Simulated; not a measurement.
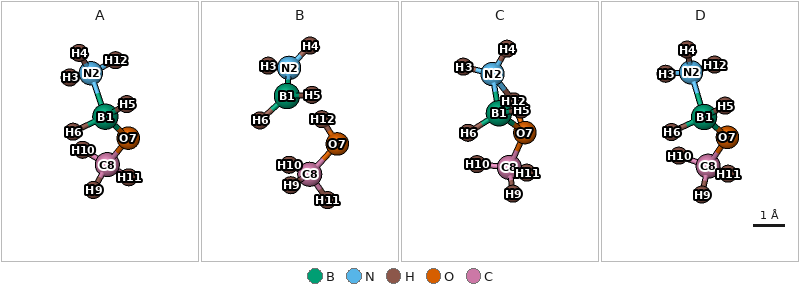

4 geometries from a converged minimum-energy path of CH8BNO, made up at the start of BNH$_{4}$ and CH₄O, shuffled. A ball-and-stick model, seen from a free direction.

All numbers below come from an electronic-structure code, RKS PBE-D4/cc-pVDZ. Set-up: 7 movable images; climbing image; force threshold 0.05 eV/Å; iteration limit 60; starting path through a guess of the saddle point.

> Which frame is the top of the path?

C. In order along the path, whose images run from 0 to 8: B (image 1, +2.1 kJ/mol), C (image 3, +18.3 kJ/mol), D (image 6, −50.3 kJ/mol), A (image 7, −52.5 kJ/mol). Breaking: O7–H12 (0.98 → 1.18 at the top → 2.71 Å). Forming: B1–O7 (2.81 → 1.64 at the top → 1.44 Å), N2–H12 (2.22 → 1.39 at the top → 1.03 Å).

Limits of the set-up: the start holds two separate molecules, 2.2 Å apart at their closest, whose relative position is a soft coordinate.

The run took 4.7 min on 2 threads of Arm Neoverse V1 (shared host), peak memory 0.13 GiB.
